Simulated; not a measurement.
# Phonons of Sc₂C MXene sheet

Sc₂C MXene sheet; a = 3.275 Å in the plane. Frequencies computed with PBEsol by density-functional perturbation theory on 3 × 3 × 1 wavevectors (a plane-wave cutoff of 420 eV and 9 × 9 × 1 k-points). The density of states is smoothed a little.

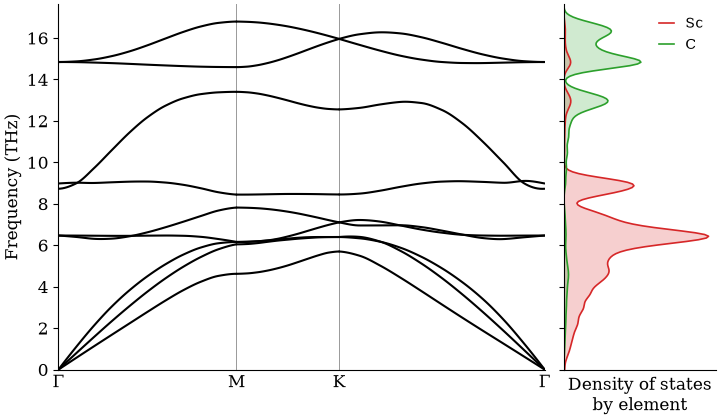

The top of the dispersion is 16.79 THz, reached at M. Between 13.40 and 14.60 THz there are no modes; this gap parts the lower 7 branches from the upper 2 on these lines. The density of states peaks near 6.45 THz; half of all modes lie below 7.14 THz.

| point | frequencies (THz) |
| --- | --- |
| Γ | 0.00 (3×), 6.47 (2×), 8.73, 8.98, 14.84 (2×) |
| M | 4.62, 6.04, 6.15, 6.16, 7.82, 8.45, 13.40, 14.60, 16.79 |
| K | 5.70, 6.40 (2×), 7.11 (2×), 8.45, 12.56, 15.96 (2×) |

Run time: 2.7 min on 4 threads of Arm Neoverse V1, shared host (DFPT phonons and electron-phonon coupling, PBEsol, Sc2C, 3 atoms, k-mesh 9×9×1, cutoff 420 eV, q-mesh 3×3×1, dense mesh 18×18×1).
